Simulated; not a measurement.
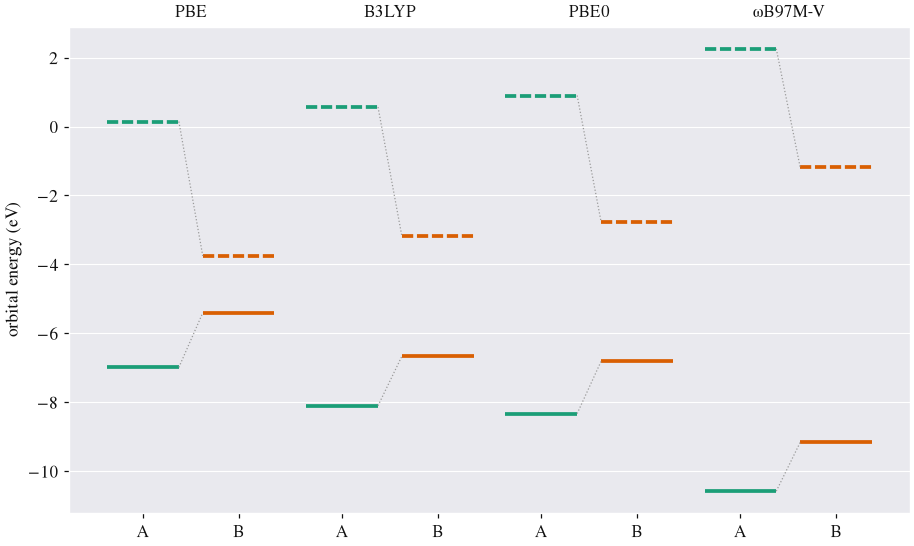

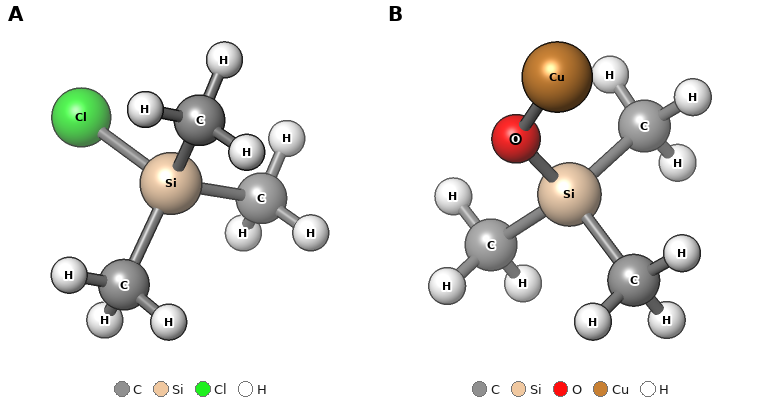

One change: A, C₃H₉ClSi (SMILES C[Si](C)(C)Cl), becomes B, C₃H₉CuOSi (SMILES C[Si](C)(C)[O][Cu]). Cl on Si is replaced by CuO (bound through O). HOMO (solid) and LUMO (dashed) computed in def2-TZVPP at PBE0-D4/def2-TZVP geometries, both minima by their frequencies, gas phase. Empty levels above zero depend strongly on the basis.

What does the change do to HOMO and LUMO?

Answer. PBE: the HOMO rises by 1.58 eV, the LUMO falls by 3.90 eV, and the separation goes from 7.13 to 1.65 eV. B3LYP: the HOMO rises by 1.44 eV, the LUMO falls by 3.75 eV, and the separation goes from 8.67 to 3.48 eV. PBE0: the HOMO rises by 1.52 eV, the LUMO falls by 3.66 eV, and the separation goes from 9.23 to 4.06 eV. ωB97M-V: the HOMO rises by 1.42 eV, the LUMO falls by 3.44 eV, and the separation goes from 12.84 to 7.98 eV.

Do the functionals agree on the effect?

Answer. They agree on the direction for both levels; the HOMO shift lies between 1.42 and 1.58 eV and the LUMO shift between −3.90 and −3.44 eV, while the separations themselves differ by up to 6.3 eV between functionals.
